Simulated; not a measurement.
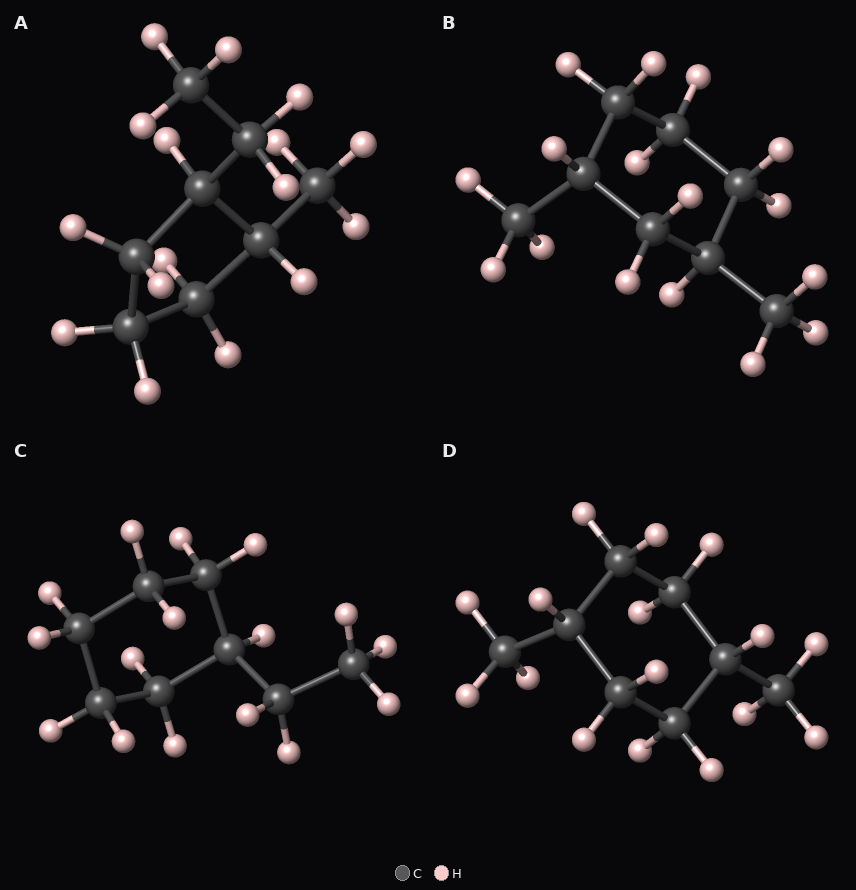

Figure made from data computed with an electronic-structure code.

```xyz
24
charge 0, multiplicity 1
C     2.6032    0.9713   -0.1438
C     1.5601    0.0929    0.5261
C     0.6024   -0.5960   -0.4467
C    -0.2454    0.3810   -1.2646
C    -1.3020    1.0857   -0.4235
C    -2.1978    0.0801    0.2873
C    -1.3801   -0.8995    1.1181
C    -0.3154   -1.5872    0.2716
H     3.1649    0.4107   -0.8970
H     2.1529    1.8325   -0.6427
H     3.3199    1.3569    0.5851
H     1.0007    0.6881    1.2547
H     2.0672   -0.6862    1.1067
H     1.2248   -1.1654   -1.1496
H    -0.7499   -0.1829   -2.0588
H     0.3911    1.1125   -1.7701
H    -0.8194    1.7319    0.3192
H    -1.9018    1.7460   -1.0572
H    -2.9293    0.5964    0.9163
H    -2.7711   -0.4790   -0.4635
H    -0.9073   -0.3642    1.9494
H    -2.0347   -1.6496    1.5722
H     0.2820   -2.2649    0.8906
H    -0.8151   -2.2110   -0.4797
```

### Which panel shows the molecule in this file?

C. The file holds C8H16, `CCC1CCCCC1`.

Cost: 4 timed runs behind this (inputs of 24 atoms) took 3 to 14 s of wall time each, on 4 threads of AMD EPYC 7R13, plus one NVIDIA H100 GPU for 3 of the runs. The hosts and some GPUs were shared with other jobs. The program was a development build.
